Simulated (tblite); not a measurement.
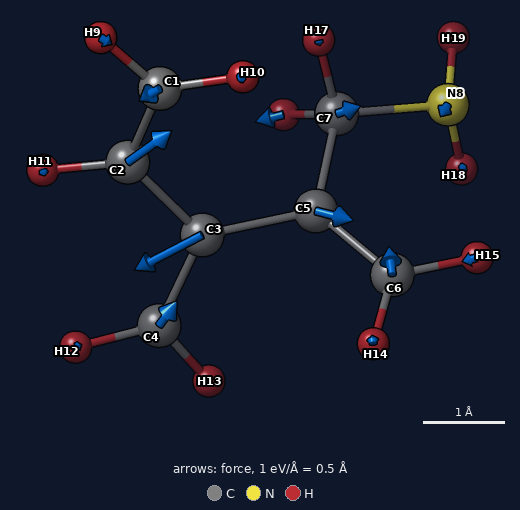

Starting geometry of C₇H₁₁N with the computed forces as blue arrows. Style: ball-and-stick. Shown at a tilt.

Method: GFN2-xTB geometry optimisation, gas phase (tblite). 

Question: What follows when this structure is relaxed?

Answer: It isn't relaxed: the largest force vector, on a C atom, is 2.04 eV/Å. The final displacements have little in common with the starting forces (cosine between the two patterns 0.09). An H atom moves most after the best rigid fit: 0.42 Å. Largest moves by element: H 0.42 Å, C 0.20 Å, N 0.16 Å. Some distances before and after: C–H 1.084 → 1.107 Å, C–C 1.355 → 1.333 Å, C–C 1.465 → 1.486 Å, C–N 1.472 → 1.452 Å. Bond angles that change, for instance: C–C–C 124.2° → 117.8°, N–C–H 107.9° → 113.4°, C–C–C 116.6° → 121.3°. The energy falls by 3.77 kcal/mol in 120 geometry steps. Cost: 0.72 s on 1 thread of Arm Neoverse V1 (shared host).
